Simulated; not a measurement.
C$_{3}$H$_{6}$O (SMILES CCC=O)

```yaml
atoms:
  - { symbol: C, position_ang: [-1.1723, -0.2012, 0.1145] }
  - { symbol: C, position_ang: [0.1385, 0.5469, -0.0428] }
  - { symbol: C, position_ang: [1.3416, -0.3510, -0.0913] }
  - { symbol: O, position_ang: [1.2997, -1.5613, -0.0145] }
  - { symbol: H, position_ang: [-1.1756, -0.7876, 1.0329] }
  - { symbol: H, position_ang: [-2.0123, 0.4927, 0.1443] }
  - { symbol: H, position_ang: [-1.3248, -0.8932, -0.7133] }
  - { symbol: H, position_ang: [0.1558, 1.1533, -0.9562] }
  - { symbol: H, position_ang: [0.3037, 1.2581, 0.7752] }
  - { symbol: H, position_ang: [2.3151, 0.1672, -0.2058] }
```

The fields and orbitals are those of the mean-field reference, not of the correlated method.

Theory: MP2 on Hartree-Fock, Gaussian basis def2-TZVP.

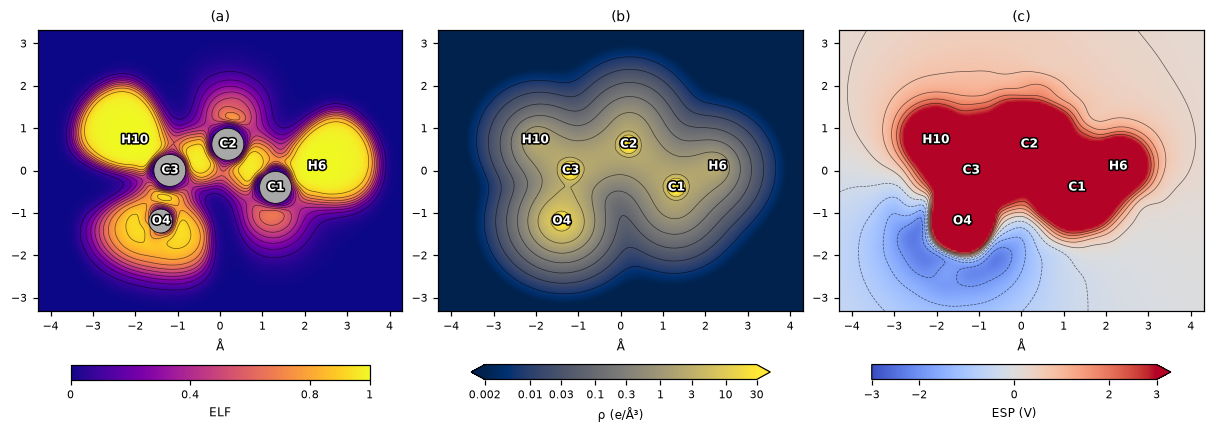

Figure 1. (a) electron localisation function; (b) electron density; (c) molecular electrostatic potential on the plane of atoms C2, C3 and H10. Grey discs cover the atomic cores in the ELF map.

Describe what can be read from this map.

Answer. The section cuts through C, O and H sites. C–O (1.21 Å): ρ at the midpoint is about 3.4 e/Å³; the ELF peaks at about 0.95 between the atoms (a multiple bond). C–C (1.50 Å): the density is about 1.9 e/Å³ at the midpoint; the ELF peaks at about 1 between the atoms; a covalent bond. C–H (1.09 Å): the density is about 2 e/Å³ at the midpoint; the ELF climbs to about 1 towards the hydrogen, as it does in any bond to H; a covalent bond by its length. The ELF also peaks beside O4, away from the bonds: lone-pair regions. In this plane, outside the dense part of the molecule, the potential is most negative (−2.4 V) near O4.

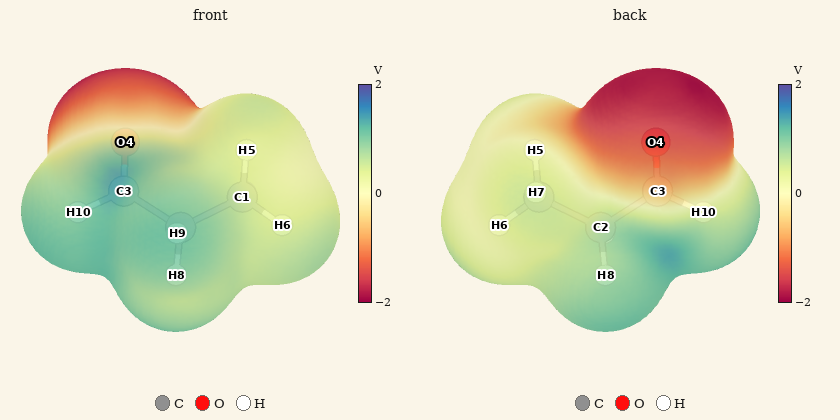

Figure 2. The electrostatic potential painted on the density surface at 0.002 e/bohr³, seen from the front and from behind; the colour scale runs from red (negative) to blue (positive).

Where is the surface potential most negative and most positive?

Answer. The most negative region (about −1.9 V) lies over O4, the most positive (about +1.3 V) over the π face of C3. O4 is a likely acceptor of a hydrogen bond.

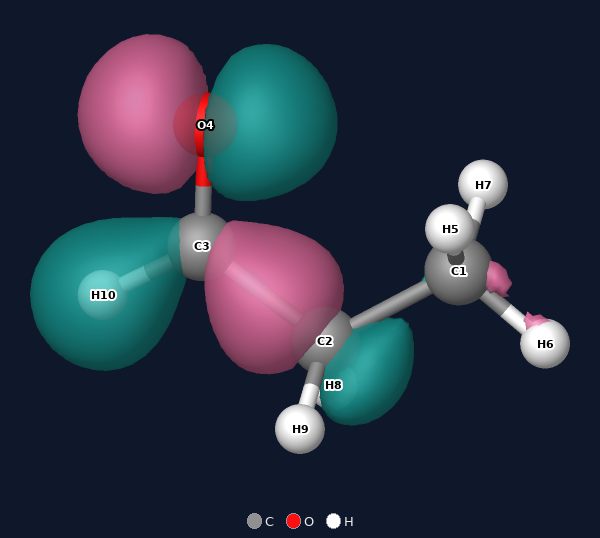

Figure 3. The HOMO at ±0.15 Å⁻³ᐟ² (teal and pink are the two phases), seen at a tilt.

Describe this orbital and give its energy.

Answer. Its weight (Hirshfeld) is mainly on O4 (about 50 %), C3 (about 15 %), C2 (about 15 %) and H10 (about 10 %). Its energy is −11.50 eV.

Cost: the run behind this (10 atoms in its input) needed 19 s of wall time on 4 threads of Intel Xeon 6975P-C (Granite Rapids), with a peak memory of 0.5 GiB. Launch command: `dft run input.yaml --threads 4 --pin off --max-ram 8192MiB --backend cpu --events-out ev --progress --plain --runs-dir out`. The host was shared with other jobs. The program was a development build.
